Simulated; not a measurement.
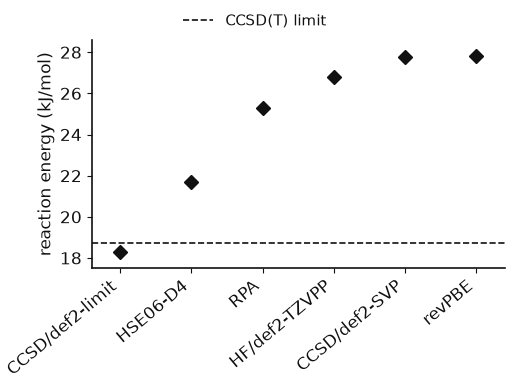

Electronic reaction energy of GaNH₄O ([NH2][GaH][OH]) + NH₃ (N) → GaN₂H₅ ([NH2][GaH][NH2]) + H₂O (O) (SMILES in brackets) at several levels (functionals in def2-TZVPP unless a basis is named), isolated molecules at PBE0-D4 triple-zeta geometries, minima by their frequencies, no zero-point or thermal terms. The line is frozen-core CCSD(T) at the basis limit (MP2 extrapolated from triple and quadruple zeta, plus CCSD(T) less MP2 in a smaller set). RPA holds a correlation term that converges slowly with the basis, so part of the distance to the limit is basis error. No dispersion term is added to revPBE. The distance of CCSD/def2-SVP to the limit includes basis error. The limit lies 5.1 kJ/mol from CCSD(T)/def2-TZVPP, so the line itself is uncertain by a part of that.

Question: What do zero-point energy and temperature add?

Answer: Zero-point change −4.6 kJ/mol; at 298.15 K and 1 bar the CCSD(T) limit plus thermal terms gives an enthalpy of reaction of 16.5 and a free energy of 12.4 kJ/mol (harmonic PBE0-D4 modes, ideal gas).

Question: Give the values.

Answer:
```
          level  kJ/mol  less CCSD(T) limit
CCSD/def2-limit    18.3                −0.4
       HSE06-D4    21.7                 3.0
            RPA    25.3                 6.6
  HF/def2-TZVPP    26.8                 8.1
  CCSD/def2-SVP    27.8                 9.1
         revPBE    27.8                 9.1
  CCSD(T) limit    18.7                 0.0
```

Known limits of this run: no scalar relativity up to krypton; outer-core shells are correlated without core-valence functions, which makes the correlated values less sure.
